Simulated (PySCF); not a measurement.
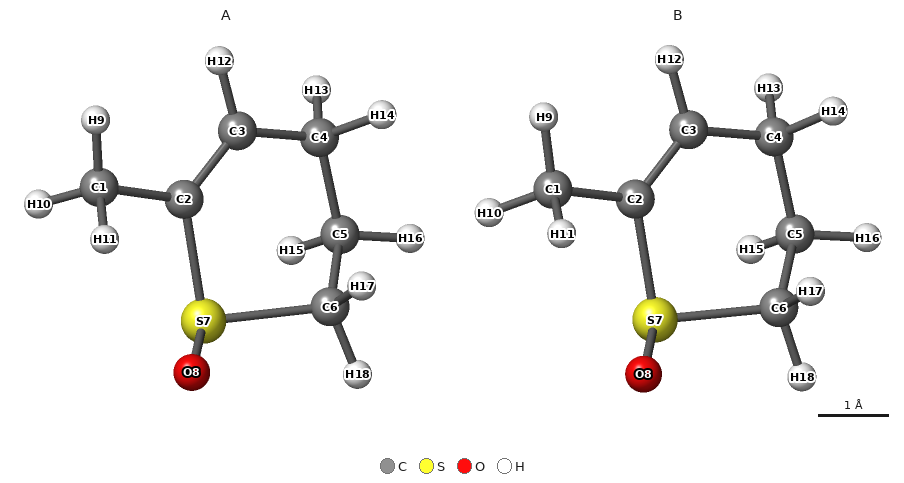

Two geometries of C₆H₁₀OS, drawn at one scale. One is the start of a relaxation, the other its converged end. The picture is a ball-and-stick view, seen at a tilt.

These are results of PBE0-D3(BJ)/def2-SVP geometry optimisation, gas phase (PySCF 2.14.0, density-fitted response routines), not measurements. 

Question: Which of the two is the end point?

Answer: Structure B is the relaxed one. The start comes from GFN2-xTB. Its atoms were then displaced at random by about 0.01 Å. Over 7 geometry steps the energy falls by 21.0 kJ/mol. The atom that moves furthest after the best rigid fit is H10 (0.15 Å). Largest moves by element: H 0.15 Å, C 0.06 Å, O 0.03 Å, S 0.02 Å. Near-neighbour distances that change, for instance: C3–C4 1.443 → 1.497 Å, C1–H9 1.059 → 1.099 Å, C6–S7 1.860 → 1.823 Å, S7–O8 1.470 → 1.505 Å. Among the angles between lasting bonds that change: H9–C1–H10 112.3° → 108.7°, C5–C6–S7 106.4° → 109.8°, C5–C4–H13 106.7° → 110.0°. Cost: 75 s on 1 thread of AMD EPYC 9R14, on a shared host.
